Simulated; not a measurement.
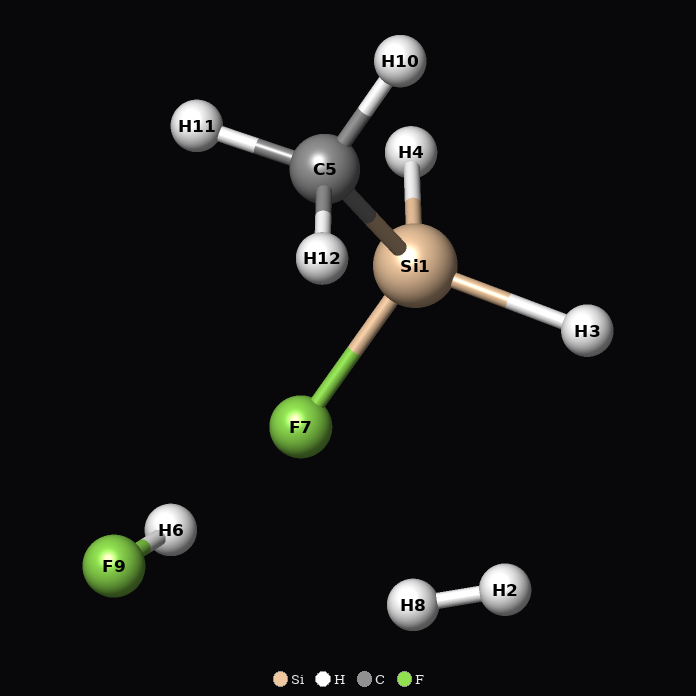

Harmonic vibrations computed with RKS PBE0-D4/def2-TZVP at a stationary point of the same level.

### How many imaginary frequencies does it have?

A minimum: no imaginary frequency, and the lowest mode lies at 33 cm⁻¹.

### List the wavenumbers.

30 modes: 33, 49, 58, 91, 150, 157, 176, 255, 268, 302, 503, 531, 573, 685, 724, 774, 819, 882, 940, 970, 1288, 1441, 1445, 2245, 2251, 3053, 3136, 3148, 3925, 4388 cm⁻¹.

Timing: the PBE0-D4/def2-TZVP vibrational analysis behind this (12 atoms in its input) took 1.7 min (wall time) on 4 threads of Arm Neoverse V1. The host was shared, so the time is rough. The program was a development build.
